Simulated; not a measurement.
# H5OPSi: energy of protonation at one site from a Python script

A script is to give the energy of protonation at one site; the system is H5OPSi.

Program: an electronic-structure code through its Python package. Level of theory: PBE0/def2-SVP. These are calculated values, not measurements.

### 1 The structure

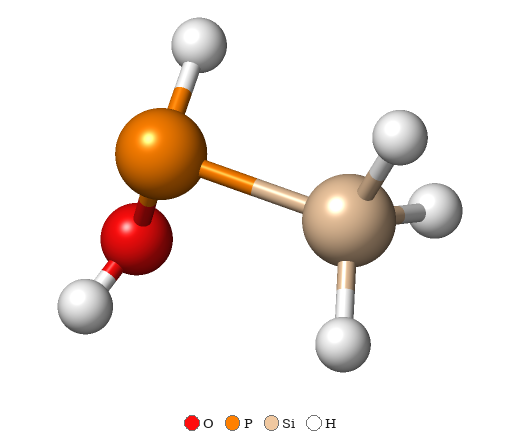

The structure that the script starts from, seen from a chosen angle (oxygen red, phosphorus orange, silicon light orange, hydrogen white).

The script holds or builds the structure itself.

### 2 The code

The input, pa_h5opsi.py:

```python
import warnings

import dft as az
from ase import Atoms
import numpy as np

BASIS_SET = 'def2-SVP'
XC = 'PBE0'
NET_CHARGE = 1
FMAX = 0.01


def main() -> None:
    warnings.simplefilter('ignore', az.DeckWarning)

    atoms = Atoms(['O', 'P', 'Si', 'H', 'H', 'H', 'H', 'H'], positions=[
        [-1.0514, 0.4096, -1.4935],
        [-0.3424, 1.1656, -0.2643],
        [0.4805, -0.6007, 0.8049],
        [-1.9844, 0.3451, -1.3234],
        [0.8581, 1.5323, -0.9442],
        [1.3914, -0.1024, 1.9121],
        [1.3189, -1.4388, -0.1228],
        [-0.5787, -1.3679, 1.3753],
    ])
    system = az.Crystal.molecule_from_ase(atoms)

    base = system.calculation().basis(gaussian=BASIS_SET).functional(XC)
    symbols = [site.symbol for site in system.cartesian_sites]
    start = np.array([site.position_ang for site in system.cartesian_sites], dtype=float)
    data = base.relax(force_tolerance=0.01).run(threads=1, backend='cpu').report
    end = np.array(data['positions_ang'])

    away = sum((end[1] - end[j]) / np.linalg.norm(end[1] - end[j]) for j in [0, 2, 4]) + np.array([0.15, 0.1, -0.2])
    proton = end[1] + 1.4 * away / np.linalg.norm(away)
    acid = az.Crystal.molecule()
    for symbol, place in zip(symbols, end):
        acid = acid.atom(symbol, place.tolist())
    acid = acid.atom('H', proton.tolist())
    protonated = (
        acid.calculation()
        .basis(gaussian=BASIS_SET)
        .functional(XC)
        .charge(NET_CHARGE)
        .relax(force_tolerance=FMAX, max_steps=80)
    )
    after = protonated.run(threads=1, backend='cpu').report
    xyz = np.array(after['positions_ang'])
    reach = np.linalg.norm(xyz[:-1] - xyz[-1], axis=1)
    print(f'base {data["free_energy_ev"]:.5f} eV, protonated {after["free_energy_ev"]:.5f} eV')
    print(f'the proton ends {reach.min():.3f} A from {symbols[reach.argmin()]}{reach.argmin()}')
    print(f'electronic proton affinity {96.485332 * (data["free_energy_ev"] - after["free_energy_ev"]):.1f} kJ/mol')


if __name__ == '__main__':
    main()
```

### 3 What the engine is handed

The package turns the script's settings into the engine's input (first run):

```yaml
crystal:
  periodic: [false, false, false]
  atoms:
    - { symbol: O, position_ang: [-1.0514, 0.4096, -1.4935] }
    - { symbol: P, position_ang: [-0.3424, 1.1656, -0.2643] }
    - { symbol: Si, position_ang: [0.4805, -0.6007, 0.8049] }
    - { symbol: H, position_ang: [-1.9844, 0.3451, -1.3234] }
    - { symbol: H, position_ang: [0.8581, 1.5323, -0.9442] }
    - { symbol: H, position_ang: [1.3914, -0.1024, 1.9121] }
    - { symbol: H, position_ang: [1.3189, -1.4388, -0.1228] }
    - { symbol: H, position_ang: [-0.5787, -1.3679, 1.3753] }
basis:
  gaussian:
    orbitals: def2-SVP
hamiltonian:
  xc: pbe0
relax:
  f_tol: 0.01
```

### 4 Running it

On the command line:

```bash
> python pa_h5opsi.py
```

What it wrote:

```text
base -19278.50070 eV, protonated -19287.68920 eV
the proton ends 1.417 A from P1
electronic proton affinity 886.6 kJ/mol
```

Run time: 50 s. Hardware: 1 thread of Arm Neoverse V1, shared host; peak memory 0.23 GiB.

### 5 What changed from run to run

The engine's inputs for the other runs:

Run 2, against run 1:

```diff
@@ -4,8 +4,9 @@
-    - { symbol: O, position_ang: [-1.0514, 0.4096, -1.4935] }
-    - { symbol: P, position_ang: [-0.3424, 1.1656, -0.2643] }
-    - { symbol: Si, position_ang: [0.4805, -0.6007, 0.8049] }
-    - { symbol: H, position_ang: [-1.9844, 0.3451, -1.3234] }
-    - { symbol: H, position_ang: [0.8581, 1.5323, -0.9442] }
-    - { symbol: H, position_ang: [1.3914, -0.1024, 1.9121] }
-    - { symbol: H, position_ang: [1.3189, -1.4388, -0.1228] }
-    - { symbol: H, position_ang: [-0.5787, -1.3679, 1.3753] }
+    - { symbol: O, position_ang: [-1.1140922233085095, 0.2692849232862185, -1.49292014192383] }
+    - { symbol: P, position_ang: [-0.4327058688840961, 1.1292874575662009, -0.21465138047827442] }
+    - { symbol: Si, position_ang: [0.5556028267991854, -0.6220619317861757, 0.840409164621548] }
+    - { symbol: H, position_ang: [-2.0050495895610845, 0.6056761628209375, -1.6384965767271318] }
+    - { symbol: H, position_ang: [0.7892786605701737, 1.5534171400986931, -0.8346774791694352] }
+    - { symbol: H, position_ang: [1.50104905931712, -0.06529113314286565, 1.8578972945735615] }
+    - { symbol: H, position_ang: [1.2970082771881415, -1.5074013455230595, -0.10724426870700826] }
+    - { symbol: H, position_ang: [-0.4990911421209307, -1.4201112733199488, 1.5337833878105698] }
+    - { symbol: H, position_ang: [-1.1591708244993797, 2.2061964330118937, 0.3073790083568891] }
@@ -16,0 +18 @@
+total_charge: 1.0
@@ -18,0 +21 @@
+  max_steps: 80
```

### 6 What the script built

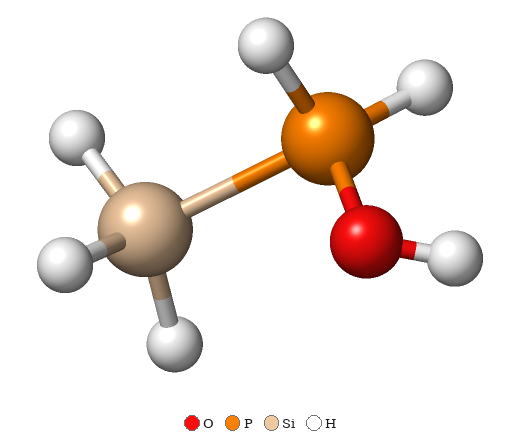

The system of run 2 as the script built it (9 atoms; oxygen red, phosphorus orange, silicon light orange, hydrogen white).

### 7 Run by run

One row for each of the 2 runs:

```csv
run,system,energy (eV),SCF cycles in all,CPU time (s)
1,H5OPSi,-19278.5007,81,26
2,"H6OPSi, charge +1",-19287.6892,74,24
```

Totals carry meaning only in balanced differences at one level of theory.

### 8 Path of the relaxation of run 1

Relaxation path:

```
step  E - E(step 1) (eV)  largest force component (eV/Å)
   1              0.0000                          2.0618
   2             -0.1452                          1.2790
   3             -0.2037                          0.7664
   4             -0.2010                          0.4673
   5             -0.2187                          0.4064
   6             -0.2231                          0.0819
   7             -0.2245                          0.0163
   8             -0.2241                          0.0823
   9             -0.2248                          0.0063
  10             -0.2250                          0.0150
  11             -0.2250                          0.0043
```

Step 1 is the start. Steps 4, 8 were tried and not accepted.

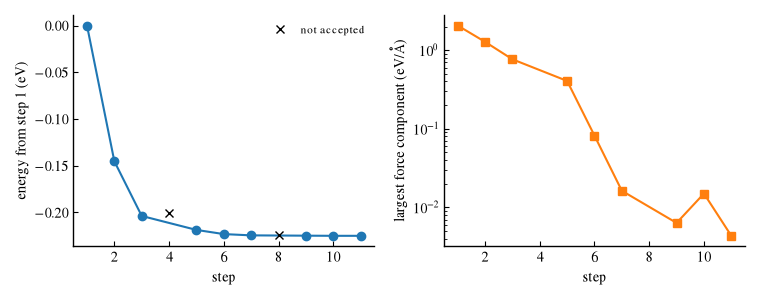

Energy and largest force along the relaxation.

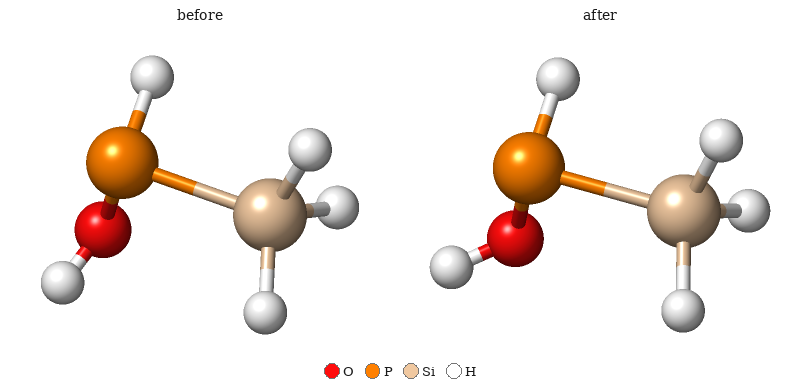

Before and after, at one scale.

Before: Bond lengths: O1–P2 1.608 Å, P2–Si3 2.223 Å, O1–H4 0.951 Å, P2–H5 1.428 Å, Si3–H6 1.518 Å, Si3–H7 1.505 Å, Si3–H8 1.427 Å. Angles: O1–P2–Si3 99.1°, O1–P2–H5 97.3°, Si3–P2–H5 97.0°, P2–O1–H4 109.1°, P2–Si3–H6 108.2°, P2–Si3–H7 110.6°, P2–Si3–H8 110.2°, H6–Si3–H7 107.3°, H6–Si3–H8 109.3°, H7–Si3–H8 111.1°.

After: Bond lengths: O1–P2 1.685 Å, P2–Si3 2.271 Å, O1–H4 0.963 Å, P2–H5 1.434 Å, Si3–H6 1.496 Å, Si3–H7 1.494 Å, Si3–H8 1.493 Å. Angles: O1–P2–Si3 97.8°, O1–P2–H5 99.6°, Si3–P2–H5 93.3°, P2–O1–H4 108.1°, P2–Si3–H6 107.7°, P2–Si3–H7 112.2°, P2–Si3–H8 108.7°, H6–Si3–H7 109.8°, H6–Si3–H8 109.2°, H7–Si3–H8 109.2°.

### 9 Path of the relaxation of run 2

Step by step:

```
step  energy from step 1 (eV)  largest force component (eV/Å)
   1                   0.0000                          2.5790
   2                  -0.5522                          1.9523
   3                  -0.6346                          1.3641
   4                  -0.7165                          0.6287
   5                  -0.7618                          0.2353
   6                  -0.7872                          0.0868
   7                  -0.7887                          0.0434
   8                  -0.7890                          0.0078
```

Step 1 is the start.

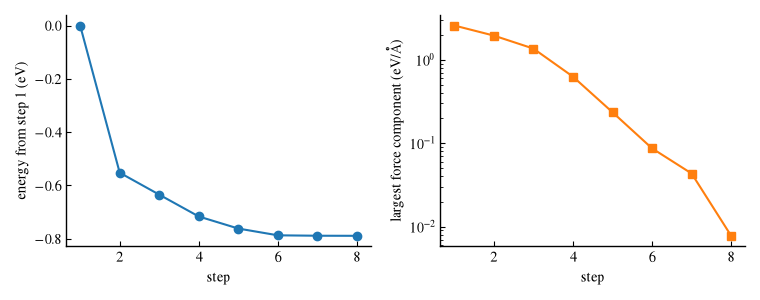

Energy and largest force along the relaxation.

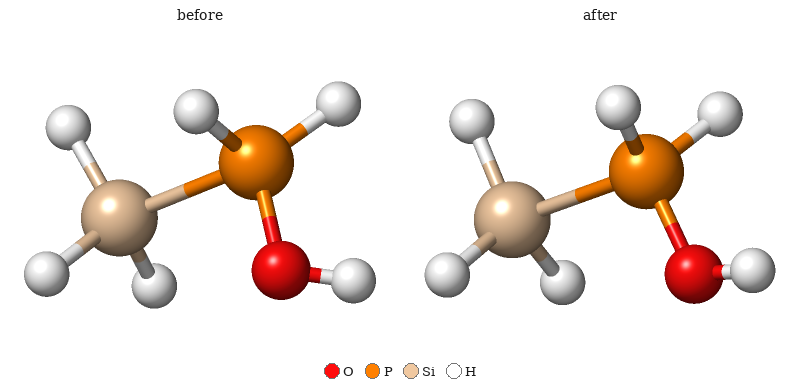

Before and after, at one scale.

Before: Bond lengths: O1–P2 1.685 Å, P2–Si3 2.271 Å, O1–H4 0.963 Å, P2–H5 1.434 Å, Si3–H6 1.496 Å, Si3–H7 1.494 Å, Si3–H8 1.493 Å, P2–H9 1.400 Å. Angles: O1–P2–Si3 97.8°, O1–P2–H5 99.6°, O1–P2–H9 117.8°, Si3–P2–H5 93.3°, Si3–P2–H9 130.2°, H5–P2–H9 112.1°, P2–O1–H4 108.1°, P2–Si3–H6 107.7°, P2–Si3–H7 112.2°, P2–Si3–H8 108.7°, H6–Si3–H7 109.8°, H6–Si3–H8 109.2°, H7–Si3–H8 109.2°.

After: Bond lengths: O1–P2 1.596 Å, P2–Si3 2.305 Å, O1–H4 0.971 Å, P2–H5 1.417 Å, Si3–H6 1.484 Å, Si3–H7 1.482 Å, Si3–H8 1.482 Å, P2–H9 1.417 Å. Angles: O1–P2–Si3 105.6°, O1–P2–H5 110.6°, O1–P2–H9 110.6°, Si3–P2–H5 113.5°, Si3–P2–H9 113.4°, H5–P2–H9 103.3°, P2–O1–H4 118.7°, P2–Si3–H6 102.6°, P2–Si3–H7 102.1°, P2–Si3–H8 102.0°, H6–Si3–H7 115.5°, H6–Si3–H8 115.5°, H7–Si3–H8 115.9°.

### 10 Summary of results

| quantity | value |
| --- | --- |
| electronic proton affinity | 886.6 kJ/mol |
| runs compared | 2 |
| moves of the relaxation of run 1 | 8 |
| energy gained in run 1 | 0.225 eV |
| last largest force component of run 1 | 0.0043 eV/Å |
| moves of the relaxation of run 2 | 7 |
| energy gained in run 2 | 0.789 eV |
| last largest force component of run 2 | 0.0078 eV/Å |

What this shows: Run 1: The relaxation took 8 moves; the largest shift is 0.409 Å, of atom 4 (H). Run 2: The relaxation took 7 moves; the largest shift is 0.395 Å, of atom 4 (H). The proton is put on one chosen atom, which needn't be the most basic site, so the molecule's proton affinity can be higher; the ends are stationary points, not checked by frequencies, and zero-point and thermal terms count only where printed.
